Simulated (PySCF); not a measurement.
**C5H7O2P: runs on many settings**

Which settings matter for C5H7O2P (`C#C[P@@](C)(=O)C(C)=O`)?

Programs: PySCF 2.14.0, with density-fitted response routines of our own. Each step states its level of theory. These are calculated values for one molecule, in the gas phase or a continuum, unless marked as measured. Atoms are numbered from 0 throughout.

### Step 1. The molecule as given

15 atoms, charge 0, multiplicity 1; geometry from: GFN2-xTB.

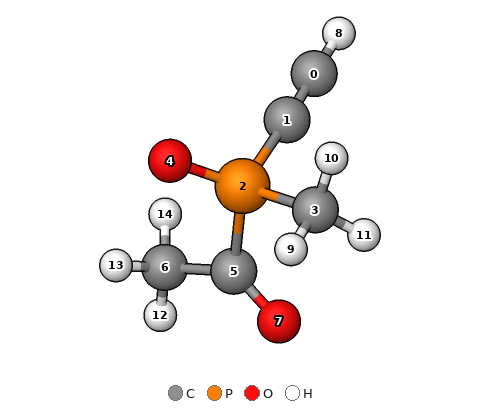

The starting geometry (carbon grey, phosphorus orange, oxygen red, hydrogen white), atoms numbered; sticks join atoms by distance.

### Step 2. J couplings: LC-wPBE/aug-cc-pVDZ

What the job is given:

```
{"job": {"kind": "j", "xc": "LC-wPBE", "basis": "aug-cc-pVDZ", "grid": 1}, "charge": 0, "multiplicity": 1}
C     -0.220653     2.735827     0.939206
C     -0.305131     1.659963     0.411630
P     -0.365130     0.091906    -0.421440
C     -2.090969    -0.459325    -0.208784
O      0.134572     0.114823    -1.801940
C      0.656855    -0.999311     0.718340
C      2.112124    -0.883939     0.426598
O      0.142013    -1.703309     1.541426
H     -0.166121     3.676787     1.406190
H     -2.205090    -1.411355    -0.725363
H     -2.745519     0.279017    -0.670514
H     -2.331861    -0.575041     0.843845
H      2.715899    -1.477429     1.109233
H      2.269690    -1.209323    -0.602475
H      2.394908     0.168698     0.472550
```

Level: LC-wPBE/aug-cc-pVDZ indirect spin-spin coupling, non-relativistic, gas phase.

Run with:

```console
OMP_NUM_THREADS=1 python probes_run.py task.json out
```

The driver reads the jobs from task.json and runs them one after another.

Log:

```text
final grid: 59976 points
cycle   1  E = -685.8721643424  dE =  1.721e+00  |g| = 1.203e+00  |ddm| = 1.602e+01
cycle   2  E = -685.5761820922  dE =  2.960e-01  |g| = 1.815e+00  |ddm| = 5.637e+00
cycle   3  E = -686.1808245454  dE = -6.046e-01  |g| = 7.988e-02  |ddm| = 3.269e+00
cycle   4  E = -686.1821490449  dE = -1.324e-03  |g| = 6.263e-02  |ddm| = 5.553e-01
cycle   5  E = -686.1830870010  dE = -9.380e-04  |g| = 1.858e-02  |ddm| = 1.911e-01
cycle   6  E = -686.1831891537  dE = -1.022e-04  |g| = 4.358e-03  |ddm| = 7.471e-02
cycle   7  E = -686.1831993752  dE = -1.022e-05  |g| = 1.486e-03  |ddm| = 2.443e-02
cycle   8  E = -686.1832005998  dE = -1.225e-06  |g| = 6.642e-04  |ddm| = 7.729e-03
cycle   9  E = -686.1832007636  dE = -1.637e-07  |g| = 3.512e-04  |ddm| = 2.193e-03
cycle  10  E = -686.1832008216  dE = -5.807e-08  |g| = 1.046e-04  |ddm| = 1.290e-03
cycle  11  E = -686.1832007928  dE =  2.879e-08  |g| = 5.438e-05  |ddm| = 5.194e-04
cycle  12  E = -686.1832007579  dE =  3.496e-08  |g| = 3.541e-05  |ddm| = 2.306e-04
cycle  13  E = -686.1832007596  dE = -1.771e-09  |g| = 1.585e-05  |ddm| = 2.631e-04
cycle  14  E = -686.1832007598  dE = -1.869e-10  |g| = 7.642e-06  |ddm| = 8.924e-05
converged SCF energy = -686.1832007598

Indirect spin-spin couplings (Hz)
  i      j    bonds     total        FC       PSO       DSO        SD
  0 C    1 C    1    143.279   136.986     6.170     0.123         -
  0 C    2 P    2     23.915    23.561    -0.258    -0.109     0.720
  0 C    3 C    3      2.370     2.460    -0.040    -0.051         -
  0 C    4 O    3     -0.293    -0.523     0.184     0.046         -
  0 C    5 C    3      2.469     2.461     0.026    -0.018         -
  0 C    7 O    4     -0.231    -0.255    -0.001     0.025         -
  0 C    8 H    1    287.296   289.400    -2.602     0.498         -
  0 C    9 H    4      1.474     1.609     0.235    -0.370         -
  0 C   10 H    4     -0.221    -0.162     0.039    -0.098         -
  1 C    2 P    1    157.704   160.060    -4.469     0.362     1.752
  1 C    3 C    2      4.986     5.005    -0.041     0.022         -
  1 C    4 O    2     -2.539    -2.769     0.199     0.030         -
  1 C    5 C    2      5.689     5.651    -0.037     0.076         -
  1 C    6 C    3     -0.384    -0.398    -0.002     0.016         -
  1 C    7 O    3     -0.918    -0.842    -0.087     0.010         -
  1 C    8 H    2     23.544    19.512     5.158    -1.127         -
  1 C    9 H    3      5.879     6.075     0.197    -0.393         -
  1 C   10 H    3      0.855     0.751    -0.049     0.153         -
  1 C   11 H    3     -0.582    -0.675    -0.050     0.143         -
  1 C   12 H    4     -0.236    -0.205     0.145    -0.176         -
  1 C   13 H    4     -0.479    -0.425     0.081    -0.136         -
  2 P    3 C    1     77.751    77.828    -3.970     0.282     3.610
  2 P    4 O    1    138.807   103.432    34.836    -0.124     0.663
  2 P    5 C    1     96.527    93.384    -1.459     0.405     4.197
  2 P    6 C    2     47.007    47.259     0.050     0.060    -0.361
  2 P    7 O    2    -15.542   -11.553    -1.188     0.005    -2.805
  2 P    8 H    3      8.160     8.540     0.074    -0.494     0.040
  2 P    9 H    2    -15.552   -15.369    -0.517     0.089     0.245
  2 P   10 H    2    -17.692   -17.388    -0.575     0.073     0.198
  2 P   11 H    2    -13.655   -13.696    -0.267     0.065     0.243
  2 P   12 H    3     16.029    15.943     0.345    -0.475     0.215
  2 P   13 H    3     -0.858    -0.593    -0.221     0.201    -0.245
  2 P   14 H    3     -0.998    -0.774    -0.246     0.320    -0.298
  3 C    4 O    2     -1.081    -1.521     0.396     0.045         -
  3 C    5 C    2      3.321     3.369    -0.066     0.018         -
  3 C    6 C    3      1.088     1.123     0.040    -0.075         -
  3 C    7 O    3     -0.053    -0.058     0.019    -0.013         -
  3 C    8 H    4     -0.796    -0.673     0.104    -0.227         -
  3 C    9 H    1    141.519   139.737     0.974     0.809         -
  3 C   10 H    1    139.554   137.758     0.997     0.799         -
  3 C   11 H    1    142.202   140.484     0.896     0.822         -
  3 C   12 H    4      0.622     0.755     0.167    -0.300         -
  3 C   13 H    4     -0.200    -0.040     0.087    -0.246         -
  3 C   14 H    4     -0.179     0.018     0.120    -0.317         -
  4 O    5 C    2     -1.788    -1.865     0.065     0.012         -
  4 O    6 C    3     -0.055    -0.049     0.001    -0.007         -
  4 O    8 H    4      0.252     0.132    -0.045     0.165         -
  4 O    9 H    3      0.132     0.099    -0.015     0.048         -
  4 O   10 H    3      0.184     0.129    -0.041     0.096         -
  4 O   11 H    3     -0.869    -1.347     0.133     0.345         -
  4 O   13 H    4     -0.365    -0.306     0.134    -0.193         -
  5 C    6 C    1     89.664    91.450    -2.072     0.285         -
  5 C    7 O    1     15.156    -4.452    19.710    -0.102         -
  5 C    8 H    4     -0.754    -0.708     0.106    -0.152         -
  5 C    9 H    3     -0.262    -0.250    -0.055     0.043         -
  5 C   10 H    3      3.479     3.682     0.154    -0.357         -
  5 C   11 H    3     -0.473    -0.384    -0.212     0.123         -
  5 C   12 H    2     -5.906    -5.555    -0.342    -0.008         -
  5 C   13 H    2     -7.168    -7.125    -0.225     0.181         -
  5 C   14 H    2     -6.804    -6.616    -0.357     0.169         -
  6 C    7 O    2     -0.319    -2.540     2.182     0.039         -
  6 C    9 H    4     -0.229    -0.148     0.129    -0.210         -
  6 C   10 H    4      0.501     0.662     0.190    -0.350         -
  6 C   11 H    4     -0.315    -0.214     0.148    -0.249         -
  6 C   12 H    1    137.639   136.125     0.770     0.745         -
  6 C   13 H    1    142.200   140.523     0.876     0.801         -
  6 C   14 H    1    141.368   139.614     0.940     0.815         -
  7 O   11 H    4     -0.284    -0.311     0.196    -0.169         -
  7 O   12 H    3     -0.739    -1.509     0.735     0.035         -
  7 O   13 H    3     -2.591    -3.198     0.376     0.231         -
  7 O   14 H    3     -2.495    -3.319     0.573     0.252         -
  8 H    9 H    5     -0.811    -0.360     0.776    -1.228         -
  8 H   10 H    5     -0.174     0.048     0.391    -0.612         -
  8 H   11 H    5     -0.314    -0.094     0.399    -0.620         -
  8 H   12 H    6     -0.239    -0.025     0.483    -0.698         -
  8 H   13 H    6     -0.293    -0.009     0.578    -0.861         -
  9 H   10 H    2    -13.899   -13.787     2.149    -2.261         -
  9 H   11 H    2    -13.550   -13.397     2.115    -2.268         -
  9 H   12 H    5     -0.369    -0.059     0.610    -0.920         -
  9 H   13 H    5     -0.174     0.021     0.156    -0.350         -
  9 H   14 H    5     -0.527    -0.003     0.687    -1.210         -
 10 H   11 H    2    -13.393   -13.228     2.187    -2.353         -
 10 H   12 H    5      0.181     0.670     0.831    -1.320         -
 10 H   13 H    5     -0.495     0.052     0.652    -1.199         -
 10 H   14 H    5     -0.498     0.073     0.627    -1.198         -
 11 H   12 H    5     -0.234     0.063     0.632    -0.929         -
 11 H   13 H    5     -0.405     0.047     0.642    -1.095         -
 11 H   14 H    5     -0.400     0.007     0.523    -0.929         -
 12 H   13 H    2    -13.352   -12.951     2.115    -2.517         -
 12 H   14 H    2    -12.456   -12.058     2.129    -2.527         -
 13 H   14 H    2    -18.680   -18.536     1.834    -1.978         -
```

It took 83 s on 1 thread of Arm Neoverse V1, shared host; peak memory 1.1 GiB.

This basis has no tight s functions, so the Fermi-contact terms are rough.

Couplings of 1 Hz or more over one to four bonds, nine at most for each number, with means over like pairs (isotopes 13C, 1H, 17O, 31P):

```tsv
pair	bonds	J (Hz)	Fermi contact (Hz)	dihedral (°)
C0–H8	1	287.3	289.4	–
C1–P2	1	157.7	160.1	–
C0–C1	1	143.3	137.0	–
C3–H9	1	141.1	139.3	–
C6–H12	1	140.4	138.8	–
P2–O4	1	138.8	103.4	–
P2–C5	1	96.5	93.4	–
C5–C6	1	89.7	91.5	–
P2–C3	1	77.8	77.8	–
P2–C6	2	47.0	47.3	–
C0–P2	2	23.9	23.6	–
C1–H8	2	23.5	19.5	–
P2–H9	2	-15.6	-15.5	–
P2–O7	2	-15.5	-11.6	–
H12–H13	2	-14.8	-14.5	–
H9–H10	2	-13.6	-13.5	–
C5–H12	2	-6.6	-6.4	–
C1–C5	2	5.7	5.7	–
P2–H8	3	8.2	8.5	–
P2–H12	3	4.7	4.9	–
C0–C5	3	2.5	2.5	–
C0–C3	3	2.4	2.5	–
C1–H9	3	2.1	2.1	–
O7–H12	3	-1.9	-2.7	–
C3–C6	3	1.1	1.1	167
```

Means hide unlike values in this fixed geometry: P2–H12 from -1.0 to 16.0 Hz; C1–H9 from -0.6 to 5.9 Hz. They hold only if the pairs exchange fast.

The spin-dipole term was solved for some atoms only; pairs without it lack that part.

The response was solved for the nuclei of C, H, P alone, so couplings that need other nuclei can be missing.

Quadrupole couplings from the field gradients of the same density:

```tsv
atom	isotope	eQq/h (MHz)	η
O7	17O	11.2	0.48
O4	17O	-5.559	0.06
```

### Step 3. Nuclear shieldings: B3LYP/ANO-RCC-VDZP

The job, as its differences from that of step 2:

```diff
@@ -1,2 +1,2 @@
-{"job": {"kind": "j", "xc": "LC-wPBE", "basis": "aug-cc-pVDZ", "grid": 1}, "charge": 0, "multiplicity": 1}
+{"job": {"kind": "nmr", "xc": "B3LYP", "basis": "ANO-RCC-VDZP", "pop": false}, "charge": 0, "multiplicity": 1}
 C     -0.220653     2.735827     0.939206
```

With the program's defaults for keys left out, this is: GIAO B3LYP/ANO-RCC-VDZP NMR shielding, non-relativistic, gas phase.

Log:

```text
coarse grid: 13568 points
cycle   1  E = -686.1182315580  dE =  1.403e+00  |g| = 1.234e+00  |ddm| = 5.563e+00
cycle   2  E = -684.6038532719  dE =  1.514e+00  |g| = 2.956e+00  |ddm| = 3.579e+00
cycle   3  E = -686.4165392326  dE = -1.813e+00  |g| = 3.089e-01  |ddm| = 2.872e+00
cycle   4  E = -686.4349117587  dE = -1.837e-02  |g| = 1.790e-01  |ddm| = 4.874e-01
cycle   5  E = -686.4399736883  dE = -5.062e-03  |g| = 9.885e-02  |ddm| = 2.033e-01
cycle   6  E = -686.4422276044  dE = -2.254e-03  |g| = 1.286e-02  |ddm| = 8.542e-02
cycle   7  E = -686.4422548926  dE = -2.729e-05  |g| = 8.226e-03  |ddm| = 1.835e-02
cycle   8  E = -686.4422699208  dE = -1.503e-05  |g| = 2.344e-03  |ddm| = 8.482e-03
cycle   9  E = -686.4422711080  dE = -1.187e-06  |g| = 3.330e-04  |ddm| = 2.303e-03
final grid: 127992 points
cycle  10  E = -686.4422905407  dE = -2.816e-05  |g| = 6.018e-03  |ddm| = 3.843e-02
cycle  11  E = -686.4422753074  dE =  1.523e-05  |g| = 1.049e-02  |ddm| = 1.331e-02
cycle  12  E = -686.4422984174  dE = -2.311e-05  |g| = 2.167e-03  |ddm| = 9.493e-03
cycle  13  E = -686.4422993619  dE = -9.444e-07  |g| = 2.691e-04  |ddm| = 1.689e-03
cycle  14  E = -686.4422993673  dE = -5.430e-09  |g| = 2.358e-04  |ddm| = 4.707e-04
cycle  15  E = -686.4422993808  dE = -1.353e-08  |g| = 4.675e-05  |ddm| = 2.239e-04
cycle  16  E = -686.4422993814  dE = -5.386e-10  |g| = 1.416e-05  |ddm| = 5.389e-05
converged SCF energy = -686.4422993814

GIAO shielding tensors (ppm)
atom      isotropic    diamagn.    paramagn.     s11        s22        s33       span
  0 C       97.735     262.072    -164.337     26.040     37.381    229.785    203.745
  1 C      106.656     258.625    -151.969      8.520     19.109    292.338    283.819
  2 P      373.753     983.958    -610.205    259.149    316.388    545.722    286.573
  3 C      168.971     241.839     -72.869    148.845    168.174    189.893     41.049
  4 O      240.428     393.607    -153.179    167.785    271.280    282.219    114.433
  5 C      -34.206     251.507    -285.714   -110.950    -78.667     86.998    197.947
  6 C      157.374     244.416     -87.042    132.169    153.014    186.941     54.772
  7 O     -337.245     399.981    -737.226   -981.302   -385.895    355.462   1336.764
  8 H       28.666      34.242      -5.575     23.759     24.043     38.197     14.438
  9 H       30.668      29.645       1.023     27.849     28.223     35.930      8.081
 10 H       30.310      28.696       1.614     27.316     29.173     34.441      7.125
 11 H       30.146      30.858      -0.712     26.562     28.246     35.630      9.067
 12 H       29.907      28.353       1.554     27.243     27.987     34.489      7.246
 13 H       28.557      30.421      -1.864     24.553     29.785     31.334      6.780
 14 H       28.954      31.695      -2.741     25.379     30.118     31.366      5.986
```

Run time: 34 s. Hardware: 1 thread of Arm Neoverse V1, shared host.

Shifts follow as δ = σ(reference) − σ, with reference shieldings (ppm) from runs at the same level and on the same kind of geometry: ¹H TMS 31.88, ¹³C TMS 185.6, ¹⁷O H2O 331.1, ³¹P PH3 669.3. The references are single molecules in the gas phase, so shifts against H2O, NH3, PH3, H3PO4 or CFCl3 are not on the usual liquid scales and can be off by tens of ppm. Atoms listed in one row are averaged.

```tsv
atoms	environment	σ (ppm)	δ (ppm)
C5	carbonyl carbon	-34.2	219.9
C0	terminal alkyne carbon	97.7	87.9
C1	alkyne carbon	106.7	79.0
C6	methyl carbon α to a carbonyl	157.4	28.3
C3	methyl carbon bonded to P	169.0	16.7
H8	hydrogen on a terminal alkyne carbon	28.67	3.21
H12, H13, H14	hydrogen on a methyl carbon α to a carbonyl	29.14	2.74
H9, H10, H11	hydrogen on a methyl carbon bonded to P	30.37	1.50
P2	phosphorus bonded to 3 C, O	373.8	295.5
O7	carbonyl oxygen	-337.2	668.4
O4	P=O oxygen	240.4	90.7
```

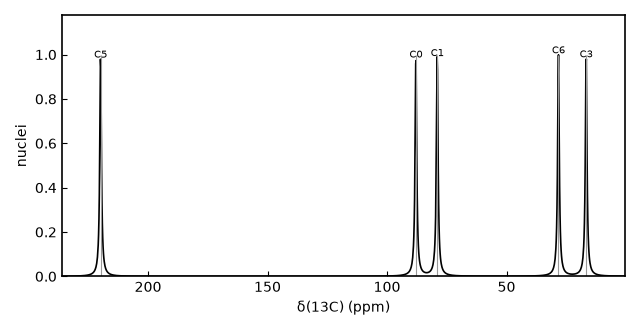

¹³C lines at the computed shifts, without couplings. Lines are broadened to a width of 0.81 ppm (Lorentzian).

### Step 4. NMR shieldings: PW91/pcSseg-1

The job, as its differences from that of step 3:

```diff
@@ -1,2 +1,2 @@
-{"job": {"kind": "nmr", "xc": "B3LYP", "basis": "ANO-RCC-VDZP", "pop": false}, "charge": 0, "multiplicity": 1}
+{"job": {"kind": "nmr", "xc": "PW91", "basis": "pcSseg-1", "pop": false, "scf": {"level_shift": 0.2, "conv": 1e-08}}, "charge": 0, "multiplicity": 1}
 C     -0.220653     2.735827     0.939206
```

Level: GIAO PW91/pcSseg-1 NMR shielding, non-relativistic, gas phase.

Log:

```text
final grid: 127992 points
cycle   1  E = -685.9397723779  dE =  1.291e+00  |g| = 1.369e+00  |ddm| = 3.755e+00
cycle   2  E = -685.0036957032  dE =  9.361e-01  |g| = 2.663e+00  |ddm| = 3.708e+00
cycle   3  E = -686.2114014658  dE = -1.208e+00  |g| = 6.844e-01  |ddm| = 1.725e+00
cycle   4  E = -686.3012619552  dE = -8.986e-02  |g| = 2.030e-01  |ddm| = 6.310e-01
cycle   5  E = -686.3106994823  dE = -9.438e-03  |g| = 3.529e-02  |ddm| = 2.441e-01
cycle   6  E = -686.3110361454  dE = -3.367e-04  |g| = 1.981e-02  |ddm| = 6.341e-02
cycle   7  E = -686.3111047420  dE = -6.860e-05  |g| = 1.015e-02  |ddm| = 2.140e-02
cycle   8  E = -686.3111223371  dE = -1.760e-05  |g| = 4.722e-03  |ddm| = 9.030e-03
cycle   9  E = -686.3111269173  dE = -4.580e-06  |g| = 1.543e-03  |ddm| = 4.013e-03
cycle  10  E = -686.3111274996  dE = -5.823e-07  |g| = 3.934e-04  |ddm| = 1.842e-03
cycle  11  E = -686.3111275686  dE = -6.901e-08  |g| = 1.150e-04  |ddm| = 7.286e-04
cycle  12  E = -686.3111275809  dE = -1.229e-08  |g| = 6.696e-05  |ddm| = 3.060e-04
cycle  13  E = -686.3111275847  dE = -3.772e-09  |g| = 2.856e-05  |ddm| = 1.553e-04
level shift removed, Fock matrix diagonalised once more
converged SCF energy = -686.3111275847

GIAO shielding tensors (ppm)
atom      isotropic    diamagn.    paramagn.     s11        s22        s33       span
  0 C       85.693     256.933    -171.240     10.969     22.085    224.024    213.055
  1 C       96.468     272.185    -175.717     -4.066      5.656    287.813    291.879
  2 P      321.522     965.925    -644.403    197.881    250.682    516.004    318.123
  3 C      162.871     255.136     -92.265    140.919    162.275    185.419     44.500
  4 O      217.346     393.834    -176.488    132.640    249.967    269.429    136.789
  5 C      -39.062     257.647    -296.709   -114.750    -77.407     74.971    189.720
  6 C      149.848     252.544    -102.696    121.211    146.691    181.643     60.432
  7 O     -374.817     399.830    -774.647  -1030.284   -412.248    318.081   1348.365
  8 H       29.284      34.455      -5.170     24.883     25.191     37.780     12.897
  9 H       30.367      29.695       0.672     27.345     27.667     36.088      8.743
 10 H       29.934      28.645       1.290     26.867     28.615     34.322      7.455
 11 H       29.916      30.876      -0.960     26.212     27.914     35.621      9.409
 12 H       29.653      27.750       1.904     26.806     27.714     34.440      7.633
 13 H       28.167      29.184      -1.017     23.902     29.226     31.372      7.470
 14 H       28.587      30.387      -1.800     24.997     29.673     31.091      6.094
```

Run time: 33 s. Hardware: 1 thread of Arm Neoverse V1, shared host; peak memory 0.83 GiB.

This run: δ C5 220.5, C0 95.8, C1 85.0, C6 31.6, H12 2.85, H8 2.37 ppm (means over like atoms).

### Step 5. Shielding tensors: PBE0/6-311G** in acetonitrile

The job, as its differences from that of step 4:

```diff
@@ -1,2 +1,2 @@
-{"job": {"kind": "nmr", "xc": "PW91", "basis": "pcSseg-1", "pop": false, "scf": {"level_shift": 0.2, "conv": 1e-08}}, "charge": 0, "multiplicity": 1}
+{"job": {"kind": "nmr", "xc": "PBE0", "basis": "6-311G**", "solvent": "acetonitrile", "pop": false, "scf": {"guess": "huckel"}}, "charge": 0, "multiplicity": 1}
 C     -0.220653     2.735827     0.939206
```

With the program's defaults for keys left out, this is: GIAO PBE0/6-311G** NMR shielding, non-relativistic, IEF-PCM acetonitrile.

Log:

```text
final grid: 127992 points
cycle   1  E = -673.2026672453  dE =  9.116e+00  |g| = 6.862e+00  |ddm| = 8.561e+00
cycle   2  E = -656.5978681643  dE =  1.660e+01  |g| = 1.031e+01  |ddm| = 1.621e+01
cycle   3  E = -684.8387860163  dE = -2.824e+01  |g| = 2.456e+00  |ddm| = 1.415e+01
cycle   4  E = -685.6222023405  dE = -7.834e-01  |g| = 1.410e+00  |ddm| = 1.882e+00
cycle   5  E = -685.9539791758  dE = -3.318e-01  |g| = 7.637e-01  |ddm| = 1.581e+00
cycle   6  E = -686.0647678841  dE = -1.108e-01  |g| = 1.941e-01  |ddm| = 5.245e-01
cycle   7  E = -686.0718605199  dE = -7.093e-03  |g| = 5.733e-02  |ddm| = 1.591e-01
cycle   8  E = -686.0724233733  dE = -5.629e-04  |g| = 3.412e-02  |ddm| = 5.663e-02
cycle   9  E = -686.0726518629  dE = -2.285e-04  |g| = 4.134e-03  |ddm| = 3.174e-02
cycle  10  E = -686.0726551221  dE = -3.259e-06  |g| = 1.539e-03  |ddm| = 4.814e-03
cycle  11  E = -686.0726556812  dE = -5.591e-07  |g| = 2.752e-04  |ddm| = 1.620e-03
cycle  12  E = -686.0726557012  dE = -2.003e-08  |g| = 1.096e-04  |ddm| = 3.774e-04
cycle  13  E = -686.0726557051  dE = -3.910e-09  |g| = 3.466e-05  |ddm| = 1.557e-04
cycle  14  E = -686.0726557056  dE = -4.891e-10  |g| = 9.724e-06  |ddm| = 6.463e-05
converged SCF energy = -686.0726557056

GIAO shielding tensors (ppm)
atom      isotropic    diamagn.    paramagn.     s11        s22        s33       span
  0 C       87.958     261.218    -173.260     11.164     21.307    231.404    220.240
  1 C      107.836     269.474    -161.638      9.498     19.693    294.317    284.819
  2 P      333.661     963.841    -630.180    220.488    276.035    504.460    283.972
  3 C      173.554     256.822     -83.268    152.022    172.849    195.790     43.768
  4 O      253.692     395.508    -141.815    184.202    285.926    290.949    106.748
  5 C      -29.288     259.516    -288.804   -112.404    -65.618     90.159    202.564
  6 C      159.098     249.608     -90.511    128.021    156.869    192.404     64.383
  7 O     -343.443     397.408    -740.851   -978.458   -399.906    348.035   1326.494
  8 H       29.164      31.604      -2.440     24.531     24.832     38.129     13.598
  9 H       30.691      30.224       0.467     27.185     28.013     36.875      9.690
 10 H       30.244      29.470       0.774     26.665     28.763     35.304      8.640
 11 H       30.400      31.174      -0.774     26.462     28.261     36.478     10.016
 12 H       29.784      28.521       1.263     26.522     27.733     35.097      8.576
 13 H       28.793      29.006      -0.213     24.734     29.644     32.000      7.266
 14 H       28.953      29.641      -0.688     25.137     30.021     31.701      6.564
```

Run time: 27 s. Hardware: 1 thread of Arm Neoverse V1, shared host; peak memory 1.1 GiB.

In short: σ C5 -29.3, C0 88.0, C1 107.8, C6 159.1, H8 29.16, H12 29.18 ppm (means over like atoms).

[end of part 1 of 2]
